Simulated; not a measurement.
# Redistribution: C2H6Cl2Si + C2H7ClSi2 → C2H9ClSi2 + C2H4Cl2Si

Gas-phase species: C2H6Cl2Si `CC[SiH](Cl)Cl`, singlet; C2H7ClSi2 `C=C[SiH]([SiH3])Cl`, singlet; C2H9ClSi2 `CC[SiH]([SiH3])Cl`, singlet; C2H4Cl2Si `C=C[SiH](Cl)Cl`, singlet. The partners trade Cl for SiH3; both sit on Si, so the bond types are kept.

Shapes, held fixed at every level: PBE0-D4/def2-TZVP. Flexible molecules stand in one conformer, not always the lowest. Programs: an electronic-structure code. Electronic energies: no zero-point or thermal term.

```json
{"level": "PBE-D4/def2-TZVPP", "kind": "GGA", "ΔE (kJ/mol)": "+2.4", "less CCSD(T)/CBS estimate": "+0.2"}
{"level": "r2SCAN-D4/def2-TZVPP", "kind": "meta-GGA", "ΔE (kJ/mol)": "+2.7", "less CCSD(T)/CBS estimate": "+0.5"}
{"level": "B3LYP-D4/def2-TZVPP", "kind": "global hybrid", "ΔE (kJ/mol)": "+2.4", "less CCSD(T)/CBS estimate": "+0.2"}
{"level": "PBE0-D4/def2-TZVPP", "kind": "global hybrid", "ΔE (kJ/mol)": "+2.4", "less CCSD(T)/CBS estimate": "+0.2"}
{"level": "wB97X-V/def2-TZVPP", "kind": "range-separated hybrid", "ΔE (kJ/mol)": "+2.3", "less CCSD(T)/CBS estimate": "+0.1"}
{"level": "CCSD(T)/def2-TZVPP", "kind": "coupled cluster or CI", "ΔE (kJ/mol)": "+2.3", "less CCSD(T)/CBS estimate": "+0.1"}
{"level": "CCSD/def2-TZVPP", "kind": "coupled cluster or CI", "ΔE (kJ/mol)": "+2.3", "less CCSD(T)/CBS estimate": "+0.1"}
{"level": "CCSD(T)/CBS estimate", "kind": "coupled cluster or CI", "ΔE (kJ/mol)": "+2.2", "less CCSD(T)/CBS estimate": "0.0"}
```

The highest level, CCSD(T)/CBS estimate, gives ΔE = +2.2 kJ/mol; the levels span +2.2 to +2.7. That is about zero within the method's error. The column of differences is taken from that level and isn't an error. No measured value is set beside it here. The CBS estimate extrapolates MP2 from def2-TZVPP and def2-QZVPP and adds CCSD(T) − MP2 in the triple-zeta set, cores frozen.

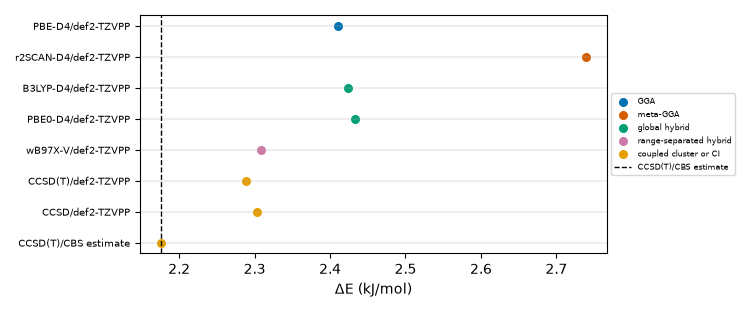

The values of the table, level by level.

Run times: 30 timed runs behind this (inputs of 9 to 14 atoms) took 0.9 s to 2.4 min of wall time each (median 6.5 s), on 2 to 4 threads of various AMD EPYC and Intel Xeon processors (where recorded), plus one NVIDIA H100 GPU for 9 of the runs. For example: PBE-D4/def2-TZVPP single point (4 runs, 9 to 14 atoms), 0.9 to 11 s each on 2 to 4 threads, plus one NVIDIA H100 GPU for one of the runs; PBE0-D4/def2-TZVP vibrational analysis (2 runs, 9 to 12 atoms), 49 s to 2.4 min each on 4 threads. This isn't a like-for-like benchmark. Some hosts and some GPUs were shared, so the times are rough. The program was a development build.
